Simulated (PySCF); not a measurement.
# CH₈B₂GeO: core binding energies at several levels of theory

Aim: compute the core binding energies of CH₈B₂GeO (`BCB[O][GeH3]`) at several levels, and see how far they spread and what each costs.

Computed with PySCF 2.14.0, with density-fitted response routines of our own, on a single molecule in the gas phase. Atoms count from 0, in the outputs and in this text.

**1. The starting structure**

13 atoms, charge 0, multiplicity 1; geometry from: GFN2-xTB. The atoms were then displaced at random by about 0.01 Å, so the start is not that level's minimum.

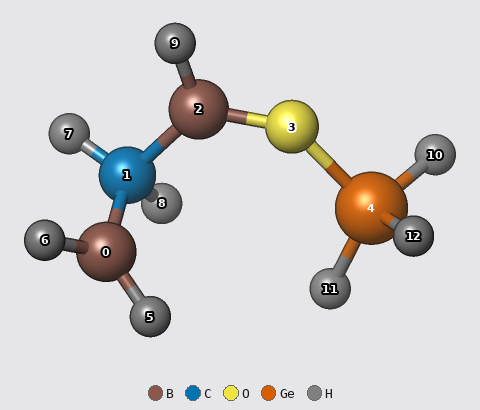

As it starts; boron brown, carbon blue, oxygen yellow, germanium orange, hydrogen grey, atoms numbered; sticks join atoms by distance.

**2. Geometry optimisation at PBE0-D3(BJ)/def2-SVP**

Job settings and geometry (Å):

```
{"job": {"xc": "PBE0", "basis": "def2-SVP", "d3": "d3bj", "grid": 1, "shake": 0.01, "kind": "geom"}, "charge": 0, "multiplicity": 1}
B     -1.772150    -0.051780     1.093470
C     -1.317180     0.070550    -0.386780
B     -0.104180     1.101370    -0.337540
O      1.183690     0.719020    -0.042720
Ge     2.093790    -0.673280     0.418620
H     -1.302790    -0.801500     1.811700
H     -2.592080     0.709020     1.503950
H     -2.054280     0.465000    -1.067230
H     -0.933150    -0.868260    -0.747030
H     -0.251780     2.249040    -0.526130
H      3.106750    -0.782630    -0.655360
H      1.274950    -1.912390     0.565460
H      2.674240    -0.241050     1.723490
```

Launch:

```bash
$ OMP_NUM_THREADS=1 python probes_run.py task.json out
```

This one command runs all jobs of the session in turn.

The program printed:

```text
step   0  E = -2244.01894609  max force = 0.044513
step   1  E = -2244.02846709  max force = 0.021128
step   2  E = -2244.02957002  max force = 0.008067
step   3  E = -2244.02944197  max force = 0.010668
step   4  E = -2244.03043253  max force = 0.002831
step   5  E = -2244.03046198  max force = 0.000863
step   6  E = -2244.03047250  max force = 0.000628
step   7  E = -2244.03047441  max force = 0.000918
step   8  E = -2244.03047733  max force = 0.000539
step   9  E = -2244.03048194  max force = 0.000340
optimisation converged
```

Wall time 68 s (1 thread of Arm Neoverse V1, shared host); peak memory 0.54 GiB.

Along the way: (the energy doesn't fall at every step)

| step | energy from step 0 (eV) | largest force component (eV/Å) |
| --- | --- | --- |
| 0 | 0.0000 | 2.2890 |
| 1 | -0.2591 | 1.0864 |
| 2 | -0.2891 | 0.4148 |
| 3 | -0.2856 | 0.5486 |
| 4 | -0.3126 | 0.1456 |
| 5 | -0.3134 | 0.0444 |
| 6 | -0.3136 | 0.0323 |
| 7 | -0.3137 | 0.0472 |
| 8 | -0.3138 | 0.0277 |
| 9 | -0.3139 | 0.0175 |

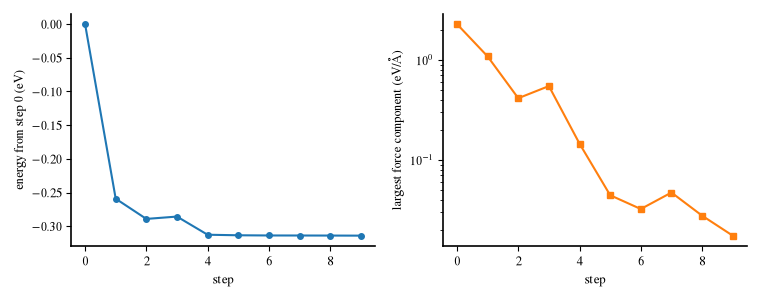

Energy and force, step by step.

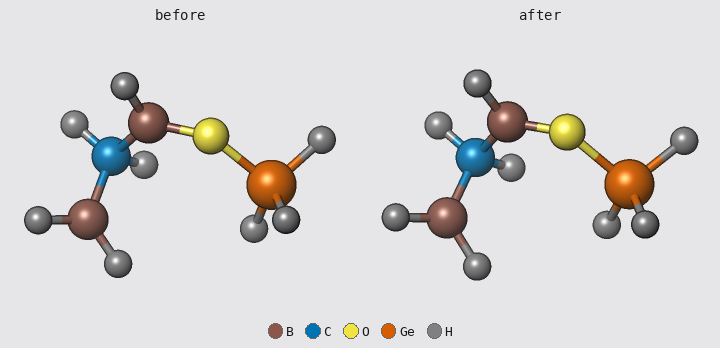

Before and after, at one scale.

Distances of close pairs at the start and the end, largest changes first:

| bond | before (Å) | after (Å) | change (Å) |
| --- | --- | --- | --- |
| O3–Ge4 | 1.726 | 1.801 | +0.074 |
| B0–H5 | 1.139 | 1.213 | +0.074 |
| Ge4–H10 | 1.480 | 1.534 | +0.054 |
| Ge4–H11 | 1.492 | 1.537 | +0.044 |
| B2–H9 | 1.172 | 1.215 | +0.043 |
| Ge4–H12 | 1.492 | 1.533 | +0.041 |
| B2–O3 | 1.375 | 1.346 | -0.030 |
| C1–H8 | 1.076 | 1.101 | +0.025 |

The end geometry stands in the next job.

| at the end point | value |
| --- | --- |
| point group (found at 0.08 Å tolerance) | C1 |
| rotational constants (GHz, main isotopes) | 6.799, 1.561, 1.395 |
| dipole moment (D) | 2.18 |

**3. Core-electron binding energies: SCAN, X2C**

Job settings and geometry (Å):

```
{"job": {"kind": "xps"}, "charge": 0, "multiplicity": 1}
B     -1.788365    -0.067083     1.047611
C     -1.241416    -0.018192    -0.395453
B     -0.115113     1.109090    -0.353160
O      1.170359     0.873629    -0.032867
Ge     2.093323    -0.589658     0.466229
H     -1.318928    -0.836468     1.860074
H     -2.640375     0.706190     1.424575
H     -1.998579     0.335248    -1.112647
H     -0.790845    -0.972214    -0.711860
H     -0.401924     2.262902    -0.603833
H      3.189564    -0.758546    -0.593333
H      1.158798    -1.808059     0.524917
H      2.673425    -0.249361     1.843916
```

With the program's defaults for keys left out, this is: delta-SCF UKS SCAN, pcX-2 on the ionised atom, pcseg-1 elsewhere, spin-free X2C.

The program printed:

```text
ground state, core basis on atom 0 (B), 154 functions
  cycle   1  E = -2261.68183438  |g| = 7.43e-01
  cycle   2  E = -2261.26169129  |g| = 1.58e+00
  cycle   3  E = -2261.78520429  |g| = 2.65e-01
  cycle   4  E = -2261.80205121  |g| = 5.69e-02
  cycle   5  E = -2261.80290055  |g| = 1.55e-02
  cycle   6  E = -2261.80297214  |g| = 5.25e-03
  cycle   7  E = -2261.80298298  |g| = 1.16e-03
  cycle   8  E = -2261.80298191  |g| = 3.93e-04
  E(ground) = -2261.94264265 Eh
hole in B 1s of atom 0
  cycle   1  E = -2254.19244063  |g| = 1.15e+00
  cycle   2  E = -2252.41535235  |g| = 1.94e+00
  cycle   3  E = -2254.35821841  |g| = 6.91e-01
  cycle   4  E = -2254.54611774  |g| = 3.94e-01
  cycle   5  E = -2254.58696514  |g| = 1.94e-01
  cycle   6  E = -2254.61030426  |g| = 5.61e-02
  cycle   7  E = -2254.61247844  |g| = 3.17e-02
  cycle   8  E = -2254.61328618  |g| = 2.58e-02
  cycle   9  E = -2254.61379796  |g| = 1.94e-02
  cycle  10  E = -2254.61411121  |g| = 1.13e-02
  cycle  11  E = -2254.61420502  |g| = 2.06e-03
  cycle  12  E = -2254.61420885  |g| = 7.75e-04
  cycle  13  E = -2254.61420860  |g| = 3.76e-04
  E(ion) = -2254.75367343 Eh   <S^2> = 1.0746   hole on atom = 1.000   binding energy = 195.622 eV
ground state, core basis on atom 1 (C), 154 functions
  cycle   1  E = -2261.81067073  |g| = 5.69e-02
  cycle   2  E = -2261.81063754  |g| = 1.81e-02
  cycle   3  E = -2261.81061473  |g| = 2.04e-02
  cycle   4  E = -2261.81072186  |g| = 5.32e-03
  cycle   5  E = -2261.81072632  |g| = 2.65e-04
  E(ground) = -2261.94894856 Eh
hole in C 1s of atom 1
  cycle   1  E = -2250.59589087  |g| = 1.51e+00
  cycle   2  E = -2249.97461281  |g| = 1.78e+00
  cycle   3  E = -2251.08782695  |g| = 4.34e-01
  cycle   4  E = -2251.08309996  |g| = 4.51e-01
  cycle   5  E = -2251.16319432  |g| = 5.33e-02
  cycle   6  E = -2251.16423871  |g| = 6.80e-03
  cycle   7  E = -2251.16425752  |g| = 4.23e-03
  cycle   8  E = -2251.16427233  |g| = 1.02e-03
  cycle   9  E = -2251.16427272  |g| = 4.62e-04
  E(ion) = -2251.30033086 Eh   <S^2> = 0.7650   hole on atom = 1.000   binding energy = 289.764 eV
ground state, core basis on atom 2 (B), 154 functions
  cycle   1  E = -2261.80665545  |g| = 5.13e-02
  cycle   2  E = -2261.80641862  |g| = 4.25e-02
  cycle   3  E = -2261.80669063  |g| = 2.73e-02
  cycle   4  E = -2261.80682441  |g| = 9.84e-03
  cycle   5  E = -2261.80684388  |g| = 8.82e-04
  cycle   6  E = -2261.80684902  |g| = 2.07e-04
  E(ground) = -2261.94635328 Eh
hole in B 1s of atom 2
  cycle   1  E = -2254.17451792  |g| = 1.17e+00
  cycle   2  E = -2252.14349643  |g| = 1.93e+00
  cycle   3  E = -2254.33922254  |g| = 6.13e-01
  cycle   4  E = -2254.49868368  |g| = 4.54e-01
  cycle   5  E = -2254.56936458  |g| = 2.02e-01
  cycle   6  E = -2254.58522989  |g| = 3.76e-02
  cycle   7  E = -2254.58598884  |g| = 8.58e-03
  cycle   8  E = -2254.58603625  |g| = 4.51e-03
  cycle   9  E = -2254.58605275  |g| = 2.13e-03
  cycle  10  E = -2254.58605792  |g| = 1.08e-03
  cycle  11  E = -2254.58605988  |g| = 4.05e-04
  E(ion) = -2254.72598246 Eh   <S^2> = 0.7858   hole on atom = 1.000   binding energy = 196.476 eV
ground state, core basis on atom 3 (O), 154 functions
  cycle   1  E = -2261.84217579  |g| = 1.17e-01
  cycle   2  E = -2261.83783234  |g| = 1.70e-01
  cycle   3  E = -2261.84268089  |g| = 5.12e-02
  cycle   4  E = -2261.84315330  |g| = 5.03e-03
  cycle   5  E = -2261.84315748  |g| = 8.82e-04
  cycle   6  E = -2261.84315757  |g| = 1.80e-04
  E(ground) = -2261.97875584 Eh
hole in O 1s of atom 3
  cycle   1  E = -2241.22884828  |g| = 2.23e+00
  cycle   2  E = -2240.67928663  |g| = 2.25e+00
  cycle   3  E = -2242.00549398  |g| = 4.25e-01
  cycle   4  E = -2242.04642973  |g| = 2.07e-01
  cycle   5  E = -2242.07168834  |g| = 5.08e-02
  cycle   6  E = -2242.07301703  |g| = 8.71e-03
  cycle   7  E = -2242.07304876  |g| = 2.50e-03
  cycle   8  E = -2242.07305660  |g| = 8.61e-04
  cycle   9  E = -2242.07305375  |g| = 2.17e-04
  E(ion) = -2242.20983570 Eh   <S^2> = 0.7629   hole on atom = 1.000   binding energy = 537.940 eV
```

It took 30 s on 1 thread of Arm Neoverse V1, shared host; peak memory 0.52 GiB.

The holes in one table. −ε is the ground-state orbital energy:

| hole | stands for | environment | ΔSCF (eV) | −ε (eV) | ⟨S²⟩ |
| --- | --- | --- | --- | --- | --- |
| B1s on B0 | B0 | boron bonded to C, 2 H | 195.62 (doubtful) | 180.2 | 1.075 |
| C1s on C1 | C1 | sp3 CH2 bonded to 2 B | 289.76 | 272.8 | 0.765 |
| B1s on B2 | B2 | boron bonded to C, O, H | 196.48 | 180.8 | 0.786 |
| O1s on O3 | O3 | oxygen bonded to B, Ge | 537.94 | 516.9 | 0.763 |

Doubtful: the ion did not converge, its hole moved, or its ⟨S²⟩ is well above 0.75.

**4. Core-electron binding energies: B3LYP, X2C**

Same as in step 3 but for these lines:

```diff
@@ -1,2 +1,2 @@
-{"job": {"kind": "xps"}, "charge": 0, "multiplicity": 1}
+{"job": {"kind": "xps", "xc": "B3LYP"}, "charge": 0, "multiplicity": 1}
 B     -1.788365    -0.067083     1.047611
```

Method: delta-SCF UKS B3LYP, pcX-2 on the ionised atom, pcseg-1 elsewhere, spin-free X2C.

The program printed:

```text
ground state, core basis on atom 0 (B), 154 functions
  cycle   1  E = -2261.87433528  |g| = 7.40e-01
  cycle   2  E = -2261.55207343  |g| = 1.45e+00
  cycle   3  E = -2261.98230814  |g| = 1.73e-01
  cycle   4  E = -2261.98898634  |g| = 5.48e-02
  cycle   5  E = -2261.98972427  |g| = 1.06e-02
  cycle   6  E = -2261.98975515  |g| = 2.14e-03
  cycle   7  E = -2261.98975641  |g| = 4.44e-04
  E(ground) = -2261.99371594 Eh
hole in B 1s of atom 0
  cycle   1  E = -2254.36501405  |g| = 1.15e+00
  cycle   2  E = -2252.74070534  |g| = 1.87e+00
  cycle   3  E = -2254.57127708  |g| = 6.39e-01
  cycle   4  E = -2254.73656382  |g| = 3.34e-01
  cycle   5  E = -2254.77517393  |g| = 1.24e-01
  cycle   6  E = -2254.78265610  |g| = 4.16e-02
  cycle   7  E = -2254.78373177  |g| = 1.53e-02
  cycle   8  E = -2254.78397888  |g| = 7.21e-03
  cycle   9  E = -2254.78414781  |g| = 4.37e-03
  cycle  10  E = -2254.78426890  |g| = 3.42e-03
  cycle  11  E = -2254.78429324  |g| = 1.69e-03
  cycle  12  E = -2254.78429403  |g| = 3.42e-04
  E(ion) = -2254.78825042 Eh   <S^2> = 0.8690   hole on atom = 1.000   binding energy = 196.071 eV
ground state, core basis on atom 1 (C), 154 functions
  cycle   1  E = -2261.99526687  |g| = 4.12e-02
  cycle   2  E = -2261.99525801  |g| = 1.24e-02
  cycle   3  E = -2261.99525320  |g| = 1.34e-02
  cycle   4  E = -2261.99529586  |g| = 2.62e-03
  cycle   5  E = -2261.99529493  |g| = 2.40e-04
  E(ground) = -2261.99917352 Eh
hole in C 1s of atom 1
  cycle   1  E = -2250.78506222  |g| = 1.52e+00
  cycle   2  E = -2250.31818171  |g| = 1.70e+00
  cycle   3  E = -2251.30291813  |g| = 3.26e-01
  cycle   4  E = -2251.31084130  |g| = 2.99e-01
  cycle   5  E = -2251.34486427  |g| = 2.80e-02
  cycle   6  E = -2251.34518577  |g| = 3.19e-03
  cycle   7  E = -2251.34519574  |g| = 1.31e-03
  cycle   8  E = -2251.34519595  |g| = 4.76e-04
  E(ion) = -2251.34907657 Eh   <S^2> = 0.7588   hole on atom = 1.000   binding energy = 289.804 eV
ground state, core basis on atom 2 (B), 154 functions
  cycle   1  E = -2261.99319282  |g| = 3.38e-02
  cycle   2  E = -2261.99319589  |g| = 1.36e-02
  cycle   3  E = -2261.99320745  |g| = 1.24e-02
  cycle   4  E = -2261.99323583  |g| = 3.72e-03
  cycle   5  E = -2261.99323671  |g| = 2.69e-04
  E(ground) = -2261.99728208 Eh
hole in B 1s of atom 2
  cycle   1  E = -2254.34637528  |g| = 1.17e+00
  cycle   2  E = -2252.61469974  |g| = 1.88e+00
  cycle   3  E = -2254.65572411  |g| = 3.93e-01
  cycle   4  E = -2254.75832125  |g| = 9.15e-02
  cycle   5  E = -2254.75722533  |g| = 1.13e-01
  cycle   6  E = -2254.76178564  |g| = 2.36e-02
  cycle   7  E = -2254.76206711  |g| = 5.78e-03
  cycle   8  E = -2254.76209335  |g| = 2.74e-03
  cycle   9  E = -2254.76210268  |g| = 1.13e-03
  cycle  10  E = -2254.76210697  |g| = 4.42e-04
  E(ion) = -2254.76614013 Eh   <S^2> = 0.7655   hole on atom = 1.000   binding energy = 196.769 eV
ground state, core basis on atom 3 (O), 154 functions
  cycle   1  E = -2262.02589078  |g| = 7.39e-02
  cycle   2  E = -2262.02513801  |g| = 7.64e-02
  cycle   3  E = -2262.02593875  |g| = 3.79e-02
  cycle   4  E = -2262.02618577  |g| = 3.33e-03
  cycle   5  E = -2262.02618901  |g| = 5.75e-04
  cycle   6  E = -2262.02618979  |g| = 1.04e-04
  E(ground) = -2262.03023919 Eh
hole in O 1s of atom 3
  cycle   1  E = -2241.42787872  |g| = 2.25e+00
  cycle   2  E = -2241.03689432  |g| = 2.20e+00
  cycle   3  E = -2242.23424648  |g| = 3.16e-01
  cycle   4  E = -2242.25985500  |g| = 1.16e-01
  cycle   5  E = -2242.26666785  |g| = 2.88e-02
  cycle   6  E = -2242.26705833  |g| = 3.30e-03
  cycle   7  E = -2242.26706660  |g| = 9.11e-04
  cycle   8  E = -2242.26706555  |g| = 3.26e-04
  E(ion) = -2242.27112267 Eh   <S^2> = 0.7571   hole on atom = 1.000   binding energy = 537.673 eV
```

Wall time 38 s (1 thread of Arm Neoverse V1, shared host); peak memory 0.62 GiB.

The holes in one table. −ε is the ground-state orbital energy:

| hole | stands for | environment | ΔSCF (eV) | −ε (eV) | ⟨S²⟩ |
| --- | --- | --- | --- | --- | --- |
| B1s on B0 | B0 | boron bonded to C, 2 H | 196.07 (doubtful) | 183.8 | 0.869 |
| C1s on C1 | C1 | sp3 CH2 bonded to 2 B | 289.80 | 276.1 | 0.759 |
| B1s on B2 | B2 | boron bonded to C, O, H | 196.77 | 184.4 | 0.765 |
| O1s on O3 | O3 | oxygen bonded to B, Ge | 537.67 | 521.1 | 0.757 |

Doubtful: the ion did not converge, its hole moved, or its ⟨S²⟩ is well above 0.75.

**5. X-ray photoelectron lines: PBE0, X2C**

Same as in step 4 but for these lines:

```diff
@@ -1,2 +1,2 @@
-{"job": {"kind": "xps", "xc": "B3LYP"}, "charge": 0, "multiplicity": 1}
+{"job": {"kind": "xps", "xc": "PBE0"}, "charge": 0, "multiplicity": 1}
 B     -1.788365    -0.067083     1.047611
```

Method: delta-SCF UKS PBE0, pcX-2 on the ionised atom, pcseg-1 elsewhere, spin-free X2C.

The program printed:

```text
ground state, core basis on atom 0 (B), 154 functions
  cycle   1  E = -2261.35079366  |g| = 6.65e-01
  cycle   2  E = -2261.15312384  |g| = 1.19e+00
  cycle   3  E = -2261.44057038  |g| = 1.33e-01
  cycle   4  E = -2261.44447790  |g| = 4.09e-02
  cycle   5  E = -2261.44489310  |g| = 7.50e-03
  cycle   6  E = -2261.44490813  |g| = 1.36e-03
  cycle   7  E = -2261.44490956  |g| = 2.93e-04
  E(ground) = -2261.44816959 Eh
hole in B 1s of atom 0
  cycle   1  E = -2253.84497170  |g| = 1.16e+00
  cycle   2  E = -2252.37457623  |g| = 1.77e+00
  cycle   3  E = -2254.05978300  |g| = 6.15e-01
  cycle   4  E = -2254.22411121  |g| = 2.94e-01
  cycle   5  E = -2254.25627310  |g| = 1.09e-01
  cycle   6  E = -2254.26198063  |g| = 3.64e-02
  cycle   7  E = -2254.26289751  |g| = 1.80e-02
  cycle   8  E = -2254.26329391  |g| = 1.04e-02
  cycle   9  E = -2254.26370070  |g| = 6.47e-03
  cycle  10  E = -2254.26391566  |g| = 4.52e-03
  cycle  11  E = -2254.26393168  |g| = 1.79e-03
  cycle  12  E = -2254.26393468  |g| = 2.60e-04
  E(ion) = -2254.26718546 Eh   <S^2> = 0.9345   hole on atom = 1.000   binding energy = 195.405 eV
ground state, core basis on atom 1 (C), 154 functions
  cycle   1  E = -2261.45110729  |g| = 5.72e-02
  cycle   2  E = -2261.45110612  |g| = 9.34e-03
  cycle   3  E = -2261.45109765  |g| = 1.13e-02
  cycle   4  E = -2261.45112645  |g| = 1.66e-03
  cycle   5  E = -2261.45112688  |g| = 1.08e-04
  E(ground) = -2261.45429982 Eh
hole in C 1s of atom 1
  cycle   1  E = -2250.25960464  |g| = 1.52e+00
  cycle   2  E = -2249.92411319  |g| = 1.58e+00
  cycle   3  E = -2250.78261369  |g| = 3.02e-01
  cycle   4  E = -2250.79577425  |g| = 2.47e-01
  cycle   5  E = -2250.81917316  |g| = 2.41e-02
  cycle   6  E = -2250.81941683  |g| = 2.80e-03
  cycle   7  E = -2250.81942606  |g| = 1.30e-03
  cycle   8  E = -2250.81942758  |g| = 4.96e-04
  E(ion) = -2250.82260266 Eh   <S^2> = 0.7616   hole on atom = 1.000   binding energy = 289.303 eV
ground state, core basis on atom 2 (B), 154 functions
  cycle   1  E = -2261.44869432  |g| = 4.62e-02
  cycle   2  E = -2261.44870287  |g| = 1.31e-02
  cycle   3  E = -2261.44871551  |g| = 1.18e-02
  cycle   4  E = -2261.44874448  |g| = 2.64e-03
  cycle   5  E = -2261.44874749  |g| = 2.67e-04
  E(ground) = -2261.45205985 Eh
hole in B 1s of atom 2
  cycle   1  E = -2253.82757208  |g| = 1.17e+00
  cycle   2  E = -2252.38274406  |g| = 1.77e+00
  cycle   3  E = -2254.14824156  |g| = 3.69e-01
  cycle   4  E = -2254.23998445  |g| = 5.63e-02
  cycle   5  E = -2254.24127308  |g| = 3.67e-02
  cycle   6  E = -2254.24170950  |g| = 1.99e-02
  cycle   7  E = -2254.24188400  |g| = 6.30e-03
  cycle   8  E = -2254.24192395  |g| = 2.73e-03
  cycle   9  E = -2254.24194162  |g| = 1.57e-03
  cycle  10  E = -2254.24194993  |g| = 5.32e-04
  cycle  11  E = -2254.24194855  |g| = 1.07e-04
  E(ion) = -2254.24524157 Eh   <S^2> = 0.7766   hole on atom = 1.000   binding energy = 196.108 eV
ground state, core basis on atom 3 (O), 154 functions
  cycle   1  E = -2261.48236455  |g| = 9.47e-02
  cycle   2  E = -2261.48185251  |g| = 6.52e-02
  cycle   3  E = -2261.48210346  |g| = 5.44e-02
  cycle   4  E = -2261.48261610  |g| = 2.16e-03
  cycle   5  E = -2261.48261989  |g| = 4.02e-04
  E(ground) = -2261.48594985 Eh
hole in O 1s of atom 3
  cycle   1  E = -2240.89873082  |g| = 2.24e+00
  cycle   2  E = -2240.63499113  |g| = 2.09e+00
  cycle   3  E = -2241.71370483  |g| = 2.92e-01
  cycle   4  E = -2241.73664997  |g| = 9.55e-02
  cycle   5  E = -2241.74117345  |g| = 2.42e-02
  cycle   6  E = -2241.74144617  |g| = 2.64e-03
  cycle   7  E = -2241.74145033  |g| = 8.53e-04
  cycle   8  E = -2241.74145167  |g| = 3.06e-04
  E(ion) = -2241.74474726 Eh   <S^2> = 0.7584   hole on atom = 1.000   binding energy = 537.185 eV
```

Wall time 38 s (1 thread of Arm Neoverse V1, shared host); peak memory 0.62 GiB.

Binding energies by hole, beside the orbital energy of the ground state; the difference holds orbital relaxation and, for a density functional, its self-interaction error:

| hole | stands for | environment | ΔSCF (eV) | −ε (eV) | ⟨S²⟩ |
| --- | --- | --- | --- | --- | --- |
| B1s on B0 | B0 | boron bonded to C, 2 H | 195.40 (doubtful) | 184.7 | 0.935 |
| C1s on C1 | C1 | sp3 CH2 bonded to 2 B | 289.30 | 277.6 | 0.762 |
| B1s on B2 | B2 | boron bonded to C, O, H | 196.11 | 185.3 | 0.777 |
| O1s on O3 | O3 | oxygen bonded to B, Ge | 537.19 | 523.3 | 0.758 |

Doubtful: the ion did not converge, its hole moved, or its ⟨S²⟩ is well above 0.75.

(Continued in part 2 of 3.)
